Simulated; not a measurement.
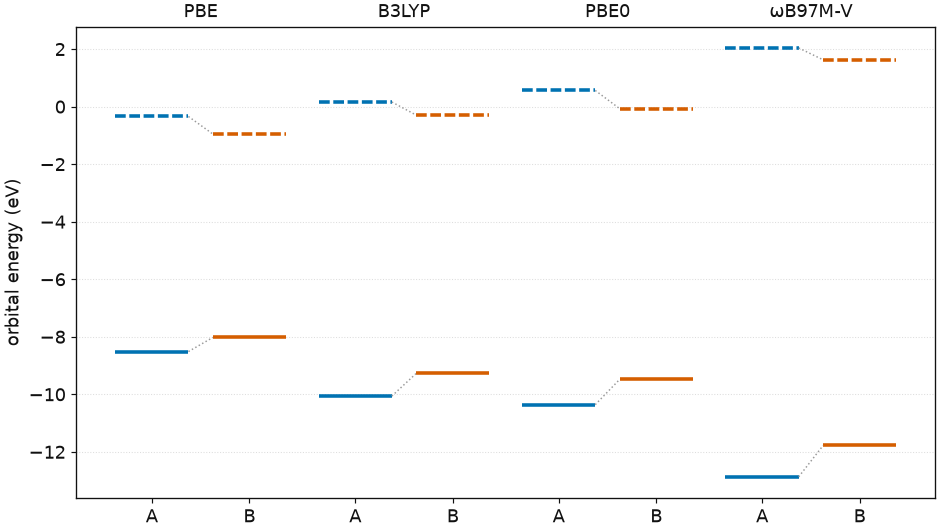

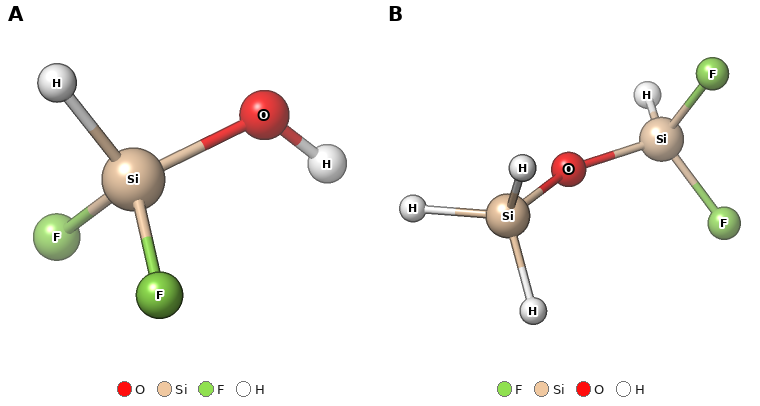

One change: A, SiH₂OF₂ (SMILES O[SiH](F)F), becomes B, Si₂H₄OF₂ (SMILES F[SiH](F)O[SiH3]). H on O is replaced by SiH₃. HOMO (solid) and LUMO (dashed) computed in def2-TZVPP at PBE0-D4/def2-TZVP geometries, both minima by their frequencies, gas phase. Empty levels above zero depend strongly on the basis.

### What does the change do to HOMO and LUMO?

PBE: the HOMO rises by 0.49 eV, the LUMO falls by 0.61 eV, and the separation goes from 8.17 to 7.07 eV. B3LYP: the HOMO rises by 0.79 eV, the LUMO falls by 0.46 eV, and the separation goes from 10.22 to 8.98 eV. PBE0: the HOMO rises by 0.88 eV, the LUMO falls by 0.63 eV, and the separation goes from 10.92 to 9.41 eV. ωB97M-V: the HOMO rises by 1.09 eV, the LUMO falls by 0.41 eV, and the separation goes from 14.91 to 13.41 eV.

### Do the functionals agree on the effect?

They agree on the direction for both levels; the HOMO shift lies between 0.49 and 1.09 eV and the LUMO shift between −0.63 and −0.41 eV, while the separations themselves differ by up to 6.7 eV between functionals.

Known limits of this run: one conformer of each flexible molecule.
